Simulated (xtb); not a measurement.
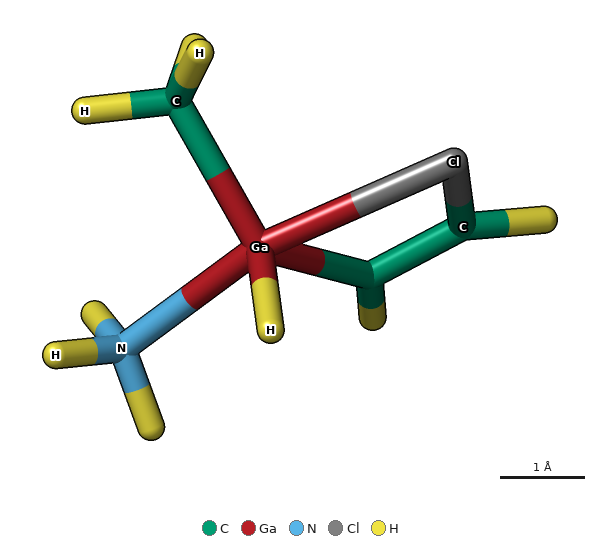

Fig. 1: The input geometry (stick view, seen at a tilt). Sticks mark near contacts.

**Frequency calculation of C$_{3}$H$_{9}$ClGaN (part 1 of 2)**

C$_{3}$H$_{9}$ClGaN, computed with GFN2-xTB (xtb 6.7.1 later snapshot).

The geometry was optimised with GFN2-xTB.

Log
```
* xtb version 6.7.1
   ID    Z sym.   atoms
    1    6 c      1, 4, 5
    2   31 ga     2
    3    7 n      3
    4   17 cl     6
    5    1 h      7-15

           -------------------------------------------------
          |                Calculation Setup                |
           -------------------------------------------------

          program call               : xtb coord --input input.inp --gfn 2 --hess
          coordinate file            : coord
          omp threads                :                     1

           -------------------------------------------------
          |                 G F N 2 - x T B                 |
           -------------------------------------------------

      * Hamiltonian:
        H0-scaling (s, p, d)           1.850000    2.230000    2.230000
        zeta-weighting                 0.500000
      * Dispersion:
        s8                             2.700000
        a1                             0.520000
        a2                             5.000000
        s9                             5.000000
      * Repulsion:
        kExp                           1.500000    1.000000
        rExp                           1.000000
      * Coulomb:
        alpha                          2.000000
        third order                    shell-resolved
        anisotropic                    true
        a3                             3.000000
        a5                             4.000000
        cn-shift                       1.200000
        cn-exp                         4.000000
        max-rad                        5.000000

          ...................................................
          :                      SETUP                      :
          :.................................................:
          :  # basis functions                  45          :
          :  # atomic orbitals                  43          :
          :  # shells                           23          :
          :  # electrons                        36          :
          :  max. iterations                   250          :
          :  Hamiltonian                  GFN2-xTB          :
          :  restarted?                      false          :
          :  GBSA solvation                  false          :
          :  PC potential                    false          :
          :  electronic temp.          300.0000000     K    :
          :  accuracy                    1.0000000          :
          :  -> integral cutoff          0.2500000E+02      :
          :  -> integral neglect         0.1000000E-07      :
          :  -> SCF convergence          0.1000000E-05 Eh   :
          :  -> wf. convergence          0.1000000E-03 e    :
          :  Broyden damping             0.4000000          :
          :  net charge                          0          :
          :  unpaired electrons                  0          :
          ...................................................

 iter      E             dE          RMSdq      gap      omega  full diag
   1    -19.7267066 -0.197267E+02  0.519E+00    4.82       0.0  T
   2    -19.8172492 -0.905427E-01  0.419E+00    4.16       1.0  T
   3    -19.8430297 -0.257805E-01  0.283E+00    4.39       1.0  T
   4    -19.8209813  0.220484E-01  0.234E+00    4.17       1.0  T
   5    -19.8468566 -0.258753E-01  0.584E-01    4.23       1.0  T
   6    -19.8470244 -0.167778E-03  0.226E-01    4.29       1.0  T
   7    -19.8471113 -0.869290E-04  0.113E-01    4.29       1.0  T
   8    -19.8471339 -0.226080E-04  0.766E-02    4.30       1.0  T
   9    -19.8471491 -0.151496E-04  0.576E-02    4.30       1.0  T
  10    -19.8471658 -0.166576E-04  0.243E-02    4.30       1.1  T
  11    -19.8471666 -0.833835E-06  0.523E-03    4.30       4.9  T
  12    -19.8471667 -0.942233E-07  0.257E-03    4.30      10.0  T
  13    -19.8471667 -0.465133E-07  0.706E-04    4.30      36.6  T
  14    -19.8471667 -0.166706E-08  0.428E-04    4.30      60.3  T

   *** convergence criteria satisfied after 14 iterations ***

         #    Occupation            Energy/Eh            Energy/eV
      -------------------------------------------------------------
         1        2.0000           -1.0628109             -28.9206
       ...           ...                  ...                  ...
        12        2.0000           -0.4555744             -12.3968
        13        2.0000           -0.4477691             -12.1844
        14        2.0000           -0.4451684             -12.1137
        15        2.0000           -0.4166220             -11.3369
        16        2.0000           -0.3905765             -10.6281
        17        2.0000           -0.3800621             -10.3420
        18        2.0000           -0.3726414             -10.1401 (HOMO)
        19                         -0.2145381              -5.8379 (LUMO)
        20                         -0.1488287              -4.0498
        21                         -0.0864411              -2.3522
        22                         -0.0366189              -0.9964
        23                         -0.0133421              -0.3631
       ...                                ...                  ...
        43                          1.5366953              41.8156
      -------------------------------------------------------------
                  HL-Gap            0.1581033 Eh            4.3022 eV
             Fermi-level           -0.2935898 Eh           -7.9890 eV

 SCC (total)                   0 d,  0 h,  0 min,  0.010 sec
 SCC setup                      ...        0 min,  0.000 sec (  0.871%)
 Dispersion                     ...        0 min,  0.000 sec (  0.642%)
 classical contributions        ...        0 min,  0.000 sec (  0.121%)
 integral evaluation            ...        0 min,  0.001 sec ( 12.006%)
 iterations                     ...        0 min,  0.006 sec ( 60.803%)
 molecular gradient             ...        0 min,  0.002 sec ( 24.539%)
 printout                       ...        0 min,  0.000 sec (  0.890%)

         :::::::::::::::::::::::::::::::::::::::::::::::::::::
         ::                     SUMMARY                     ::
         :::::::::::::::::::::::::::::::::::::::::::::::::::::
         :: total energy             -19.638275154950 Eh    ::
         :: gradient norm              0.000042676826 Eh/a0 ::
         :: HOMO-LUMO gap              4.302208917212 eV    ::
         ::.................................................::
         :: SCC energy               -19.847113874145 Eh    ::
         :: -> isotropic ES            0.026723721416 Eh    ::
         :: -> anisotropic ES          0.004191407261 Eh    ::
         :: -> anisotropic XC          0.007682103058 Eh    ::
         :: -> dispersion             -0.010570758727 Eh    ::
         :: repulsion energy           0.208838719195 Eh    ::
         :: add. restraining           0.000000000000 Eh    ::
         :: total charge              -0.000000000000 e     ::
         :::::::::::::::::::::::::::::::::::::::::::::::::::::

           -------------------------------------------------
          |                Numerical Hessian                |
           -------------------------------------------------
step length          :   0.02000
SCC accuracy         :   0.30000
Hessian scale factor :   1.00000
frozen atoms in %    :   0.00000    0
RMS gradient         :   0.00004
estimated CPU  time      0.01 min

writing file <hessian>, containing the non-mass-weighted Hessian matrix in atomic units (Eₕ/Bohr²).

 projected vibrational frequencies (cm⁻¹)
eigval :       -0.00    -0.00    -0.00     0.00     0.00     0.00
eigval :       55.47    86.91   101.96   109.72   123.24   145.03
eigval :      174.97   260.78   271.46   360.83   368.22   380.42
eigval :      517.88   531.81   582.88   636.09   660.28   670.22
eigval :      701.73   717.11   888.44  1080.21  1210.32  1213.99
eigval :     1324.50  1471.92  1477.27  1496.80  1499.44  1591.78
eigval :     1679.53  2918.43  2928.79  2939.48  2977.15  3023.06
eigval :     3370.55  3391.92  3399.80
           -------------------------------------------------
          |                Property Printout                |
           -------------------------------------------------

    * Orbital Energies and Occupations

         #    Occupation            Energy/Eh            Energy/eV
      -------------------------------------------------------------
         1        2.0000           -1.0628097             -28.9205
       ...           ...                  ...                  ...
         6        2.0000           -0.5623291             -15.3018
         7        2.0000           -0.5501493             -14.9703
         8        2.0000           -0.5267265             -14.3330
         9        2.0000           -0.5067381             -13.7890
        10        2.0000           -0.4705279             -12.8037
        11        2.0000           -0.4639242             -12.6240
        12        2.0000           -0.4555733             -12.3968
        13        2.0000           -0.4477680             -12.1844
        14        2.0000           -0.4451678             -12.1136
        15        2.0000           -0.4166203             -11.3368
        16        2.0000           -0.3905734             -10.6280
        17        2.0000           -0.3800615             -10.3420
        18        2.0000           -0.3726396             -10.1400 (HOMO)
        19                         -0.2145351              -5.8378 (LUMO)
        20                         -0.1488215              -4.0496
        21                         -0.0864411              -2.3522
        22                         -0.0366181              -0.9964
        23                         -0.0133415              -0.3630
        24                          0.0111493               0.3034
        25                          0.0130176               0.3542
        26                          0.0211354               0.5751
        27                          0.0276410               0.7522
        28                          0.0617971               1.6816
        29                          0.0625821               1.7029
       ...                                ...                  ...
        43                          1.5366942              41.8156
      -------------------------------------------------------------
                  HL-Gap            0.1581045 Eh            4.3022 eV
             Fermi-level           -0.2935873 Eh           -7.9889 eV

     #   Z          covCN         q      C6AA      α(0)
     1   6          3.629    -0.130    23.463     6.976
     2  31          4.115    -0.204   224.230    33.581
     3   7          3.243    -0.274    27.064     7.727
     4   6          2.854    -0.100    30.524     9.055
     5   6          2.985     0.042    27.057     8.532
     6  17          1.631    -0.020    99.822    15.286
     7   1          0.924     0.025     2.660     2.550
     8   1          0.924     0.039     2.457     2.451
     9   1          0.924     0.039     2.461     2.453
    10   1          0.904    -0.089     5.188     3.563
    11   1          0.860     0.202     1.096     1.640
    12   1          0.860     0.199     1.114     1.653
    13   1          0.860     0.206     1.077     1.626
    14   1          0.925     0.023     2.693     2.566
    15   1          0.925     0.043     2.411     2.428

 Mol. C6AA /au·bohr⁶  :       3423.219189
 Mol. C8AA /au·bohr⁸  :     139189.861601
 Mol. α(0) /au        :        102.088218

Wiberg/Mayer (AO) data.
largest (>0.10) Wiberg bond orders for each atom

 ---------------------------------------------------------------------------
     #   Z sym  total        # sym  WBO       # sym  WBO       # sym  WBO
 ---------------------------------------------------------------------------
     1   6      3.954 --     2      0.943     7      0.942     9      0.938
                             8      0.935
     2  31      3.759 --     1      0.943    10      0.810     4      0.795
                             3      0.474     6      0.405
     3   7      3.366 --    12      0.943    11      0.940    13      0.938
                             2      0.474
     4   6      3.878 --     5      1.908    14      0.944     2      0.795
     5   6      3.886 --     4      1.908    15      0.960     6      0.916
     6  17      1.470 --     5      0.916     2      0.405
     7   1      0.999 --     1      0.942
     8   1      0.998 --     1      0.935
     9   1      0.998 --     1      0.938
    10   1      0.992 --     2      0.810
    11   1      0.959 --     3      0.940
    12   1      0.960 --     3      0.943
    13   1      0.958 --     3      0.938
    14   1      0.999 --     4      0.944
    15   1      0.997 --     5      0.960
 ---------------------------------------------------------------------------

Topologies differ in total number of bonds
Writing topology from bond orders to xtbtopo.mol
```

Cost: the xtb run behind this (15 atoms in its input) took 0.7 s on one thread of Arm Neoverse V1. Launch command: `xtb coord --input input.inp --gfn 2 --hess > coord.out`. The host was shared with other jobs, which can slow a run.
